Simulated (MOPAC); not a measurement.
Single-point calculation, with input and output: SnH$_{3}$SCl (charge +1)

The run: single-point calculation of SnH$_{3}$SCl, charge +1, multiplicity 2. Method and program: PM6-D3, unrestricted, dispersion D3 (MOPAC 23.2.5).

The geometry was optimised with PM6-D3.

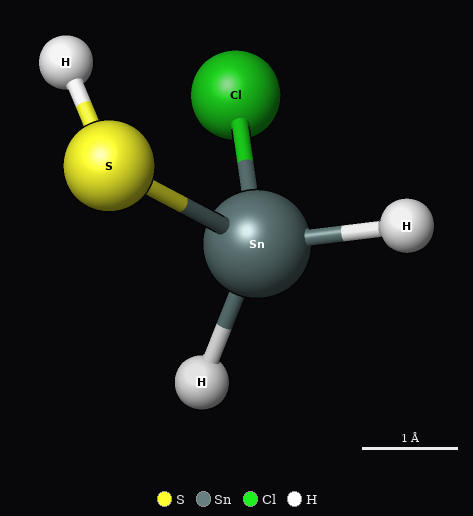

Fig. 1: The structure (ball-and-stick view, seen at a tilt). Sticks mark near contacts.

**The input (run.mop)**
```
UHF DOUBLET 1SCF DISP CHARGE=1 PM6-D3 THREADS=1 AUX(PRECISION=6)


S     -1.140778 1    -1.500598 1    -0.220438 1
Sn     0.532850 1     0.174143 1     0.360223 1
Cl    -0.593253 1     2.216717 1    -0.021390 1
H     -2.146916 1    -0.655309 1    -0.559099 1
H      1.774695 1     0.126989 1    -0.781702 1
H      0.810255 1     0.119349 1     2.024105 1
```

Machine: 1 thread of Arm Neoverse V1, 24 GiB of memory available, shared host.

Launch command:
```bash
mopac run.mop
```

**Output**
```
MOPAC v23.2.5
PM6-D3 CALCULATION RESULTS

 *  PM6-D3     - CORRECT DISPERSION USING D3 METHOD
 *  DOUBLET    - SPIN STATE DEFINED AS A DOUBLET
 *  UHF        - UNRESTRICTED HARTREE-FOCK CALCULATION
 *
 *
 *
 *                 CHARGE ON SYSTEM = +1
 *
 *
 *
 *  1SCF       - DO 1 SCF AND THEN STOP
 *  THREADS=1  - MULTI-THREADING NOT USED
 *  AUX        - OUTPUT AUXILIARY INFORMATION
 *  DISP       - PRINT DISPERSION AND HYDROGEN BOND ENERGIES
UHF DOUBLET 1SCF DISP CHARGE=1 PM6-D3 THREADS=1 AUX(PRECISION=6)

   ATOM   CHEMICAL          X               Y               Z
  NUMBER   SYMBOL      (ANGSTROMS)     (ANGSTROMS)     (ANGSTROMS)

     1       S         -1.14077800  *  -1.50059800  *  -0.22043800  *
     2      Sn          0.53285000  *   0.17414300  *   0.36022300  *
     3      Cl         -0.59325300  *   2.21671700  *  -0.02139000  *
     4       H         -2.14691600  *  -0.65530900  *  -0.55909900  *
     5       H          1.77469500  *   0.12698900  *  -0.78170200  *
     6       H          0.81025500  *   0.11934900  *   2.02410500  *

          CARTESIAN COORDINATES

    NO.       ATOM           X           Y           Z

     1         S         -1.1408     -1.5006     -0.2204
     2        Sn          0.5329      0.1741      0.3602
     3        Cl         -0.5933      2.2167     -0.0214
     4         H         -2.1469     -0.6553     -0.5591
     5         H          1.7747      0.1270     -0.7817
     6         H          0.8103      0.1193      2.0241

           Empirical Formula: H3 S Sn Cl  =     6 atoms

      MOLECULAR POINT GROUP   :   Cs

 DOUBLET STATE CALCULATION

          UHF CALCULATION, NO. OF ALPHA ELECTRONS =   10
                           NO. OF BETA  ELECTRONS =    9

 -------------------------------------------------------------------------------
 UHF DOUBLET 1SCF DISP CHARGE=1 PM6-D3 THREADS=1 AUX(PRECISION=6)

     1SCF WAS SPECIFIED, SO BFGS WAS NOT USED
     SCF FIELD WAS ACHIEVED

                              PM6-D3 CALCULATION

          FINAL HEAT OF FORMATION =        189.05960 KCAL/MOL =     791.02539 KJ/MOL

          TOTAL ENERGY            =     -12349.67411 KCAL/MOL = ELECTRONIC ENERGY + CORE-CORE REPULSION
          ENERGY OF ATOMS         =      12539.82187 KCAL/MOL
                              SUM =        190.14777 KCAL/MOL
          DISPERSION ENERGY       =         -1.02733 KCAL/MOL
          H-BOND ENERGY           =         -0.06084 KCAL/MOL
                              SUM =        189.05960 KCAL/MOL = FINAL HEAT OF FORMATION

          TOTAL ENERGY            =       -535.53256 EV
          ELECTRONIC ENERGY       =      -1226.04221 EV
          CORE-CORE REPULSION     =        690.50965 EV
          COSMO AREA              =        128.83 SQUARE ANGSTROMS
          COSMO VOLUME            =        121.57 CUBIC ANGSTROMS

          IONIZATION POTENTIAL    =         15.030767 EV
          ALPHA SOMO LUMO (EV)    =        -15.031 -6.462
          BETA  SOMO LUMO (EV)    =        -15.037 -8.686
          NO. OF ALPHA ELECTRONS  =         10
          NO. OF BETA  ELECTRONS  =          9
          MOLECULAR WEIGHT        =        189.2267         POINT GROUP:  Cs

          MOLECULAR DIMENSIONS (Angstroms)

            Atom       Atom       Distance
            H     5    H     4     4.00507
           Cl     3    S     1     3.54859
            H     4    H     6     2.72717

          SCF CALCULATIONS        =          1

          WALL-CLOCK TIME         =      0.016 SECONDS
          COMPUTATION TIME        =      0.013 SECONDS

   ATOM   CHEMICAL          X               Y               Z
  NUMBER   SYMBOL      (ANGSTROMS)     (ANGSTROMS)     (ANGSTROMS)

     1       S         -1.14077800  *  -1.50059800  *  -0.22043800  *
     2      Sn          0.53285000  *   0.17414300  *   0.36022300  *
     3      Cl         -0.59325300  *   2.21671700  *  -0.02139000  *
     4       H         -2.14691600  *  -0.65530900  *  -0.55909900  *
     5       H          1.77469500  *   0.12698900  *  -0.78170200  *
     6       H          0.81025500  *   0.11934900  *   2.02410500  *

                             CARTESIAN COORDINATES

   1    S       -1.140778000    -1.500598000    -0.220438000
   2   Sn        0.532850000     0.174143000     0.360223000
   3   Cl       -0.593253000     2.216717000    -0.021390000
   4    H       -2.146916000    -0.655309000    -0.559099000
   5    H        1.774695000     0.126989000    -0.781702000
   6    H        0.810255000     0.119349000     2.024105000

           Empirical Formula: H3 S Sn Cl  =     6 atoms

      MOLECULAR POINT GROUP   :   Cs

          ALPHA EIGENVALUES
 -36.01404 -30.32181 -22.72030 -19.76786 -17.97039 -17.15766 -16.78821 -16.62878
 -15.18719 -15.03077  -6.46248  -6.24693  -5.35988  -5.35574  -5.22359  -5.22346
  -4.22518  -3.05815  -2.55424  -1.20376  86.55311  86.75210  86.84563  87.60459
  87.60863

           BETA EIGENVALUES
 -31.72868 -30.32282 -22.63873 -19.21030 -17.61030 -16.98374 -16.37759 -15.13447
 -15.03661  -8.68585  -6.66373  -6.01377  -5.50226  -5.23601  -5.19951  -5.08988
  -4.20108  -2.90033  -2.49498  -1.14730  86.54824  86.74585  86.84254  87.60081
  87.60495

              NET ATOMIC CHARGES AND DIPOLE CONTRIBUTIONS

  ATOM NO.   TYPE          CHARGE      No. of ELECS.   s-Pop       p-Pop       d-Pop
    1          S           0.207569        5.7924     1.91920     3.70705     0.16619
    2         Sn           0.813585        3.1864     1.29330     1.89312
    3         Cl          -0.336543        7.3365     1.99776     5.33652     0.00227
    4          H           0.223632        0.7764     0.77637
    5          H           0.045850        0.9542     0.95415
    6          H           0.045908        0.9541     0.95409
 DIPOLE           X         Y         Z       TOTAL
 POINT-CHG.     0.013    -6.336    -0.008     6.336
 HYBRID        -1.149    -0.437    -0.398     1.292
 SUM           -1.136    -6.773    -0.406     6.880

          ATOMIC ORBITAL ELECTRON POPULATIONS

     Atom    s        px        py        pz      x^2-y^2     xz        z^2       yz        xy
    1  S   1.91920   1.20541   1.46831   1.03332   0.00348   0.01443   0.03646   0.01584   0.09597
    2 Sn   1.29330   0.59018   0.46425   0.83868
    3 Cl   1.99776   1.85047   1.51105   1.97500   0.00057   0.00012   0.00034   0.00043   0.00081
    4  H   0.77637
    5  H   0.95415
    6  H   0.95409

                    (SZ)    =    0.500000
                    (S**2)  =    0.758278

          ATOMIC ORBITAL SPIN POPULATIONS

    Atom   Total    s     px     py     pz   x^2-y^2  xz     z^2    yz     xy
         Atomic
    1  S  1.0366  0.019  0.149  0.015  0.877 -0.001 -0.001 -0.006  0.002 -0.017
    2 Sn -0.0392 -0.005 -0.016 -0.010 -0.008
    3 Cl -0.0049 -0.000 -0.000 -0.004 -0.000 -0.000  0.000  0.000 -0.000 -0.000
    4  H -0.0246 -0.025
    5  H  0.0160  0.016
    6  H  0.0161  0.016

 *                    *
 * JOB ENDED NORMALLY *
 *                    *

 TOTAL JOB TIME:             0.02 SECONDS

 == MOPAC DONE ==
```

**Key numbers**

```csv
quantity,value
outcome,converged
total energy,−19.680459 hartree
dispersion energy,−0.001637 hartree
heat of formation,189.06 kcal/mol
basis functions,25
⟨S²⟩,0.758
peak memory,0.084 GiB
```

**Notes**

MOPAC's energies along a path are heats of formation.
